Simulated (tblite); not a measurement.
## Geometry relaxation, with input and output: C7H13NO (part 1 of 2)

- system: C7H13NO
- method: GFN2-xTB geometry optimisation, gas phase (tblite 0.8.0)

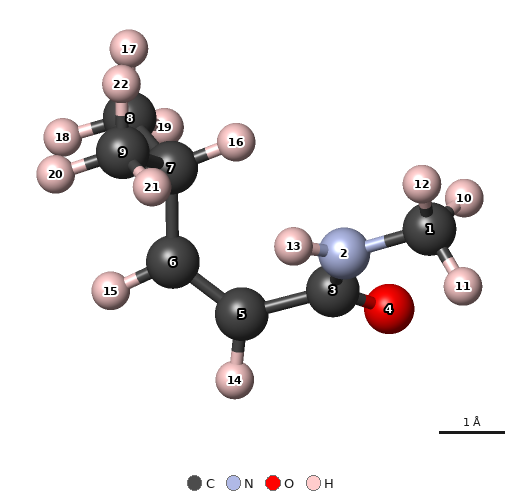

*The input geometry (ball-and-stick view, seen at a tilt; atoms are numbered from 1 in the order of the input).*

### The input
```
{"job": {"xc": "GFN2-xTB", "basis": "xTB", "kind": "relax"}, "charge": 0, "multiplicity": 1}
C      2.779600    -0.630300    -1.658300
N      1.729200     0.149000    -1.035600
C      1.870800     0.586300     0.266000
O      2.846300     0.432400     0.960300
C      0.720200     1.406400     0.745300
C     -0.581300     1.059200     0.716300
C     -1.180100    -0.243400     0.258400
C     -1.986200    -0.867100     1.402700
C     -2.061900    -0.021400    -0.960900
H      3.158200    -1.375500    -0.957000
H      3.573500     0.045700    -1.960200
H      2.348700    -1.123700    -2.536000
H      0.914800     0.413100    -1.551600
H      1.029500     2.348700     1.183700
H     -1.286400     1.792300     1.127600
H     -0.402800    -0.963700     0.004000
H     -2.415900    -1.829000     1.090100
H     -2.821600    -0.229400     1.708100
H     -1.362200    -1.052000     2.281400
H     -2.890000     0.665500    -0.732400
H     -1.495700     0.417600    -1.785800
H     -2.497100    -0.961300    -1.308800
```

The first line tells a small driver script what to run in tblite; the rest is the geometry in Å.

Machine: 1 CPU thread, shared host.

Launched with:
```bash
OMP_NUM_THREADS=1 python <driver script> task.json out
```

### The program's output
```
step      E/eV     max force
  0    -777.83526    1.592
  1    -777.88142    1.015
  2    -777.90517    0.354
  3    -777.91468    0.260
  4    -777.92044    0.198
  5    -777.92349    0.181
  6    -777.92615    0.163
  7    -777.92842    0.109
  8    -777.92996    0.083
  9    -777.93085    0.077
 10    -777.93169    0.076
 11    -777.93250    0.083
 12    -777.93332    0.071
 13    -777.93406    0.071
 14    -777.93470    0.076
 15    -777.93524    0.065
 16    -777.93572    0.052
 17    -777.93611    0.052
 18    -777.93643    0.049
 19    -777.93673    0.044
 20    -777.93705    0.039
 21    -777.93705    0.039
 22    -777.93721    0.033
 23    -777.93755    0.033
 24    -777.93770    0.037
 25    -777.93807    0.048
 26    -777.93839    0.055
 27    -777.93876    0.054
 28    -777.93919    0.060
 29    -777.93973    0.060
 30    -777.94025    0.078
 31    -777.94073    0.045
 32    -777.94124    0.054
 33    -777.94198    0.076
 34    -777.94298    0.090
 35    -777.94418    0.080
 36    -777.94559    0.095
 37    -777.94724    0.103
 38    -777.94897    0.099
 39    -777.95077    0.102
 40    -777.95285    0.129
 41    -777.95549    0.144
 42    -777.95121    0.372
 43    -777.95965    0.107
 44    -777.96109    0.078
 45    -777.96285    0.103
 46    -777.96323    0.059
 47    -777.96400    0.040
 48    -777.96472    0.045
 49    -777.96524    0.049
 50    -777.96554    0.041
 51    -777.96603    0.042
 52    -777.96625    0.029
 53    -777.96644    0.036
 54    -777.96658    0.042
 55    -777.96671    0.032
 56    -777.96683    0.024
 57    -777.96696    0.027
 58    -777.96713    0.044
 59    -777.96733    0.042
 60    -777.96754    0.027
 61    -777.96769    0.025
 62    -777.96785    0.027
 63    -777.96803    0.034
 64    -777.96819    0.028
 65    -777.96832    0.027
 66    -777.96842    0.026
 67    -777.96850    0.021
 68    -777.96858    0.021
 69    -777.96866    0.025
 70    -777.96874    0.026
 71    -777.96885    0.025
 72    -777.96897    0.023
 73    -777.96911    0.026
 74    -777.96923    0.020
 75    -777.96935    0.022
 76    -777.96945    0.025
 77    -777.96952    0.022
 78    -777.96957    0.019
 79    -777.96962    0.021
 80    -777.96968    0.027
 81    -777.96976    0.028
 82    -777.96984    0.024
 83    -777.96991    0.020
 84    -777.97000    0.021
 85    -777.97012    0.025
 86    -777.97027    0.029
 87    -777.97039    0.026
 88    -777.97047    0.018
 89    -777.97053    0.014
 90    -777.97059    0.014
 91    -777.97064    0.013
 92    -777.97068    0.017
 93    -777.97074    0.016
 94    -777.97081    0.027
 95    -777.97093    0.027
 96    -777.97105    0.030
 97    -777.97117    0.024
 98    -777.97129    0.024
 99    -777.97142    0.035
100    -777.97153    0.033
101    -777.97163    0.020
102    -777.97171    0.017
103    -777.97177    0.016
104    -777.97186    0.019
105    -777.97193    0.017
106    -777.97198    0.016
107    -777.97203    0.013
108    -777.97208    0.013
109    -777.97214    0.017
110    -777.97220    0.017
111    -777.97225    0.015
112    -777.97228    0.019
113    -777.97231    0.013
114    -777.97234    0.013
115    -777.97238    0.012
116    -777.97240    0.009
117    -777.97241    0.009
118    -777.97242    0.007
119    -777.97243    0.007
120    -777.97243    0.006
121    -777.97244    0.008
122    -777.97245    0.008
123    -777.97246    0.006
124    -777.97247    0.006
125    -777.97248    0.006
126    -777.97249    0.007
127    -777.97249    0.006
128    -777.97250    0.005
129    -777.97250    0.004
130    -777.97251    0.005
131    -777.97251    0.004
132    -777.97252    0.003
```

### Trajectory as extended XYZ (Å, eV, eV/Å), 12 frames, from step=0 to step=132
```
22
Properties=species:S:1:pos:R:3:forces:R:3 step=0 energy=-777.83526
C     2.7796   -0.6303   -1.6583   -0.6070   0.0670  -0.3090
N     1.7292    0.1490   -1.0356    0.5740  -0.1010   1.4810
C     1.8708    0.5863    0.2660   -0.7760   0.4440  -0.7680
O     2.8463    0.4324    0.9603    0.4270  -0.4700  -0.1680
C     0.7202    1.4064    0.7453   -1.1240  -0.3840  -0.2610
C    -0.5813    1.0592    0.7163    0.8720   0.5650   0.2870
C    -1.1801   -0.2434    0.2584    0.0530   0.0450   0.3680
C    -1.9862   -0.8671    1.4027   -0.3740  -0.2180   0.1750
C    -2.0619   -0.0214   -0.9609   -0.4680   0.2560  -0.3040
H     3.1582   -1.3755   -0.9570    0.0110   0.1470  -0.0330
H     3.5735    0.0457   -1.9602    0.3390  -0.1000  -0.1140
H     2.3487   -1.1237   -2.5360    0.2520   0.0040   0.1370
H     0.9148    0.4131   -1.5516   -0.1130   0.0170  -0.1030
H     1.0295    2.3487    1.1837   -0.1070  -0.1130  -0.0160
H    -1.2864    1.7923    1.1276    0.1040  -0.4220  -0.1880
H    -0.4028   -0.9637    0.0040    0.2510   0.0690  -0.0750
H    -2.4159   -1.8290    1.0901    0.1820   0.2660   0.0240
H    -2.8216   -0.2294    1.7081    0.2010   0.0000  -0.0910
H    -1.3622   -1.0520    2.2814   -0.0300   0.0990  -0.2160
H    -2.8900    0.6655   -0.7324    0.2700  -0.2100   0.0010
H    -1.4957    0.4176   -1.7858   -0.0320  -0.0650   0.0870
H    -2.4971   -0.9613   -1.3088    0.0970   0.1030   0.0850
22
Properties=species:S:1:pos:R:3:forces:R:3 step=12 energy=-777.93332
C     2.7673   -0.6253   -1.6597   -0.0140   0.0170   0.0000
N     1.7144    0.1188   -1.0054   -0.0110  -0.0220   0.0040
C     1.8483    0.5921    0.2597    0.0240  -0.0070  -0.0210
O     2.8386    0.3860    0.9306   -0.0040  -0.0230   0.0540
C     0.6958    1.4050    0.7409   -0.0350   0.0260  -0.0560
C    -0.5844    1.0581    0.7311   -0.0150  -0.0270   0.0180
C    -1.1676   -0.2411    0.2650   -0.0190  -0.0400  -0.0210
C    -1.9858   -0.8630    1.3993   -0.0060  -0.0080   0.0050
C    -2.0611   -0.0121   -0.9580   -0.0020   0.0030  -0.0100
H     3.1735   -1.3530   -0.9557   -0.0180   0.0330  -0.0190
H     3.5840    0.0321   -1.9740   -0.0310   0.0010  -0.0050
H     2.3613   -1.1355   -2.5317    0.0220  -0.0130   0.0630
H     0.9264    0.4180   -1.5533   -0.0110   0.0090  -0.0480
H     0.9895    2.3478    1.1800    0.0500   0.0200   0.0260
H    -1.3175    1.7469    1.1337    0.0100   0.0220   0.0140
H    -0.3636   -0.9326   -0.0016    0.0080  -0.0090  -0.0070
H    -2.4082   -1.8139    1.0828    0.0160  -0.0100  -0.0010
H    -2.8036   -0.2071    1.6898    0.0020   0.0280  -0.0090
H    -1.3572   -1.0344    2.2692    0.0150  -0.0080   0.0090
H    -2.8770    0.6655   -0.7129    0.0200  -0.0080   0.0120
H    -1.4956    0.4225   -1.7805   -0.0090  -0.0050  -0.0030
H    -2.4881   -0.9555   -1.2921    0.0110   0.0200  -0.0060
22
Properties=species:S:1:pos:R:3:forces:R:3 step=24 energy=-777.93770
C     2.7626   -0.6248   -1.6562    0.0040   0.0060   0.0040
N     1.7016    0.1102   -1.0084   -0.0090   0.0150  -0.0010
C     1.8356    0.5863    0.2559   -0.0050  -0.0020   0.0220
O     2.8123    0.3608    0.9413   -0.0200  -0.0100  -0.0150
C     0.6905    1.4134    0.7318    0.0350  -0.0030   0.0060
C    -0.5869    1.0570    0.7336    0.0060   0.0150   0.0050
C    -1.1617   -0.2452    0.2611    0.0140   0.0260   0.0230
C    -1.9790   -0.8636    1.3970   -0.0040  -0.0040   0.0030
C    -2.0565   -0.0108   -0.9586    0.0020  -0.0010   0.0060
H     3.1838   -1.3309   -0.9418    0.0110   0.0080   0.0230
H     3.5634    0.0422   -1.9867    0.0110   0.0110  -0.0280
H     2.3641   -1.1612   -2.5136   -0.0140  -0.0300   0.0020
H     0.9338    0.4328   -1.5735    0.0090   0.0160   0.0030
H     0.9966    2.3499    1.1802   -0.0140  -0.0230  -0.0180
H    -1.3196    1.7406    1.1472    0.0020  -0.0040  -0.0100
H    -0.3539   -0.9325   -0.0060   -0.0120   0.0040  -0.0020
H    -2.4030   -1.8147    1.0847    0.0000  -0.0180  -0.0030
H    -2.7933   -0.1999    1.6805   -0.0070  -0.0080   0.0140
H    -1.3511   -1.0329    2.2685    0.0040   0.0000  -0.0070
H    -2.8681    0.6663   -0.7023   -0.0150   0.0100  -0.0100
H    -1.4955    0.4270   -1.7817    0.0070   0.0050  -0.0050
H    -2.4862   -0.9506   -1.2957   -0.0070  -0.0140  -0.0130
22
Properties=species:S:1:pos:R:3:forces:R:3 step=36 energy=-777.94559
C     2.7628   -0.6186   -1.6579    0.0390  -0.0360  -0.0030
N     1.7187    0.1453   -1.0195    0.0220  -0.0080  -0.0630
C     1.8267    0.5659    0.2661    0.0020  -0.0910  -0.0280
O     2.7734    0.2807    0.9706   -0.0310   0.0130   0.0270
C     0.6901    1.4081    0.7296    0.0320  -0.0320   0.0560
C    -0.5918    1.0674    0.7343    0.0110   0.0130   0.0000
C    -1.1784   -0.2340    0.2672    0.0200   0.0180  -0.0070
C    -1.9806   -0.8778    1.4031    0.0220   0.0130  -0.0210
C    -2.0647    0.0014   -0.9617    0.0240  -0.0260   0.0210
H     3.2376   -1.2277   -0.8897    0.0410  -0.0050  -0.0160
H     3.5255    0.0282   -2.1045   -0.0530  -0.0070  -0.0050
H     2.3387   -1.2600   -2.4300   -0.0020   0.0150   0.0460
H     0.9763    0.5060   -1.5944   -0.0280   0.0260  -0.0080
H     1.0167    2.3397    1.1703   -0.0600   0.0530   0.0030
H    -1.3091    1.7761    1.1314   -0.0560  -0.0590   0.0090
H    -0.3722   -0.9220   -0.0068    0.0100   0.0390  -0.0050
H    -2.3830   -1.8373    1.0846   -0.0120   0.0300  -0.0270
H    -2.8078   -0.2405    1.7102    0.0250   0.0130  -0.0280
H    -1.3378   -1.0507    2.2635   -0.0010   0.0350   0.0010
H    -2.8877    0.6751   -0.7257    0.0610  -0.0340   0.0120
H    -1.4847    0.4371   -1.7748   -0.0470   0.0140   0.0280
H    -2.4790   -0.9430   -1.3086   -0.0210   0.0170   0.0110
22
Properties=species:S:1:pos:R:3:forces:R:3 step=48 energy=-777.96472
C     2.7670   -0.6181   -1.6587    0.0010   0.0110   0.0120
N     1.7554    0.1982   -1.0334    0.0250   0.0060   0.0130
C     1.7936    0.5182    0.2851   -0.0260   0.0180  -0.0070
O     2.6604    0.1223    1.0362    0.0160  -0.0060   0.0040
C     0.6809    1.4067    0.7347   -0.0220   0.0100   0.0120
C    -0.6026    1.0772    0.7354    0.0090  -0.0280  -0.0040
C    -1.1665   -0.2273    0.2590   -0.0180  -0.0200  -0.0020
C    -1.9612   -0.8840    1.3898    0.0040   0.0010   0.0000
C    -2.0655    0.0117   -0.9567    0.0040  -0.0130  -0.0020
H     3.3714   -1.0486   -0.8623    0.0150   0.0000   0.0130
H     3.4101   -0.0230   -2.3110    0.0040   0.0170  -0.0180
H     2.3091   -1.4169   -2.2427   -0.0240  -0.0150   0.0040
H     1.0547    0.6150   -1.6244   -0.0210   0.0010   0.0270
H     1.0078    2.3430    1.1645    0.0320   0.0140  -0.0020
H    -1.3387    1.7696    1.1276    0.0440   0.0030  -0.0070
H    -0.3463   -0.8952   -0.0212   -0.0270  -0.0040  -0.0160
H    -2.3578   -1.8431    1.0630   -0.0040   0.0200   0.0110
H    -2.7919   -0.2496    1.6940    0.0080  -0.0100  -0.0140
H    -1.3202   -1.0502    2.2526   -0.0010  -0.0010  -0.0080
H    -2.8866    0.6763   -0.6937    0.0140  -0.0130  -0.0170
H    -1.5016    0.4657   -1.7695   -0.0240   0.0100  -0.0030
H    -2.4818   -0.9285   -1.3108   -0.0080   0.0000   0.0040
```

Run time: the GFN2-xTB geometry optimisation behind this (22 atoms in its input) took 1.1 s on one thread of Intel Xeon Platinum 8375C. The machine was shared, so the time is rough.
